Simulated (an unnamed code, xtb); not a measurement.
## Redistribution: CH3Br + CH2FI → CH3I + CH2BrF

Gas-phase species: CH3Br (bromomethane) `CBr`, singlet; CH2FI (fluoroiodomethane) `FCI`, singlet; CH3I `CI`, singlet; CH2BrF (bromofluoromethane) `FCBr`, singlet. The partners trade Br for I; both sit on C, so the bond types are kept.

Shapes, held fixed at every level: PBE0-D4/def2-TZVP. Programs: unnamed code, xtb 6.7.1. The zero-point and thermal change to 298 K, harmonic and unscaled (PBE0-D4/def2-TZVP), is -0.2 kJ/mol.

```json
{"level": "GFN0-xTB", "kind": "semi-empirical", "ΔH(298 K) (kJ/mol)": "-10.1", "less CCSD(T)/def2-TZVPP": "-1.2"}
{"level": "HF/def2-TZVPP", "kind": "Hartree–Fock", "ΔH(298 K) (kJ/mol)": "-9.4", "less CCSD(T)/def2-TZVPP": "-0.5"}
{"level": "r2SCAN-D4/def2-TZVPP", "kind": "meta-GGA", "ΔH(298 K) (kJ/mol)": "-7.8", "less CCSD(T)/def2-TZVPP": "+1.1"}
{"level": "r2SCAN0-D4/def2-TZVPP", "kind": "global hybrid", "ΔH(298 K) (kJ/mol)": "-8.5", "less CCSD(T)/def2-TZVPP": "+0.4"}
{"level": "wB97M-V/def2-TZVPP", "kind": "range-separated hybrid", "ΔH(298 K) (kJ/mol)": "-8.6", "less CCSD(T)/def2-TZVPP": "+0.3"}
{"level": "MP2/def2-TZVPP", "kind": "perturbation theory", "ΔH(298 K) (kJ/mol)": "-9.3", "less CCSD(T)/def2-TZVPP": "-0.4"}
{"level": "CCSD(T)/def2-SVP", "kind": "coupled cluster or CI", "ΔH(298 K) (kJ/mol)": "-10.0", "less CCSD(T)/def2-TZVPP": "-1.1"}
{"level": "CCSD/def2-TZVPP", "kind": "coupled cluster or CI", "ΔH(298 K) (kJ/mol)": "-9.0", "less CCSD(T)/def2-TZVPP": "-0.1"}
{"level": "CCSD(T)/def2-TZVPP", "kind": "coupled cluster or CI", "ΔH(298 K) (kJ/mol)": "-8.9", "less CCSD(T)/def2-TZVPP": "0.0"}
```

The highest level, CCSD(T)/def2-TZVPP, gives ΔH(298 K) = -8.9 kJ/mol; the levels span -10.1 to -7.8. The column of differences is taken from that level and isn't an error. No measured value is set beside it here. For atoms past krypton def2 sets carry core potentials with scalar relativity. Relativity is left out for Br. Outer-core shells of Br, I are correlated, in sets that cover them unevenly.

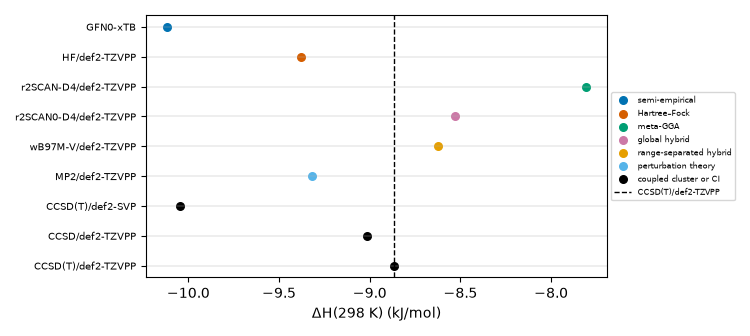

The values of the table, level by level.

Timing, on various AMD EPYC, Arm Neoverse and Intel Xeon processors (where recorded), for example: r2SCAN-D4/def2-TZVPP single point in the unnamed code (3 runs, 5 atoms), 1.4 to 2.8 s each on 2 to 4 threads; wB97M-V/def2-TZVPP single point in the unnamed code (3 runs, 5 atoms), 2.6 to 6 s each on 2 to 4 threads; PBE0-D4/def2-TZVP vibrational analysis in the unnamed code (4 runs, 5 atoms), 12 to 26 s each on 2 to 4 threads. The times give a sense of scale, and aren't a controlled comparison. Some hosts were shared, so the times are rough. The unnamed code was a development build.
